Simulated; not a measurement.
```sh
dft run in.yaml --threads 2 --pin off --events-out ev --progress --plain --max-ram 4352MiB
```

```yaml
crystal:
  periodic: [false, false, false]
  atoms:
    - {symbol: C, position_ang: [0.150338, 2.020534, -0.937823]}
    - {symbol: C, position_ang: [0.351776, 1.026290, -0.290734]}
    - {symbol: N, position_ang: [0.538919, -0.098236, 0.413508]}
    - {symbol: Al, position_ang: [-0.533348, -1.540176, 0.432848]}
    - {symbol: H, position_ang: [-0.022423, 2.900936, -1.506998]}
    - {symbol: H, position_ang: [1.381679, -0.081257, 0.973066]}
    - {symbol: H, position_ang: [-1.833640, -1.519071, -0.454079]}
    - {symbol: H, position_ang: [-0.033300, -2.709019, 1.370211]}
basis:
  gaussian: {orbitals: def2-TZVPP}
correlation: {method: ccsd_t}
```

What structure does this define?

Formula C₂H₄AlN. The point group is Cs. All atoms lie on one plane. Coordination: 2 C linear; 1 N trigonal planar; 1 Al trigonal planar.

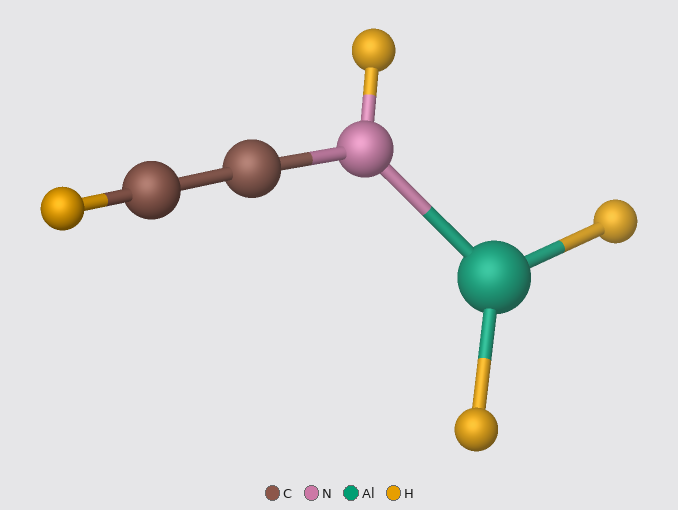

Time and hardware: the CCSD(T)/def2-TZVPP run behind this (8 atoms in its input) needed 36 s of wall time on 2 threads of Arm Neoverse V2. The host was shared, so the time is rough. The program was a development build.
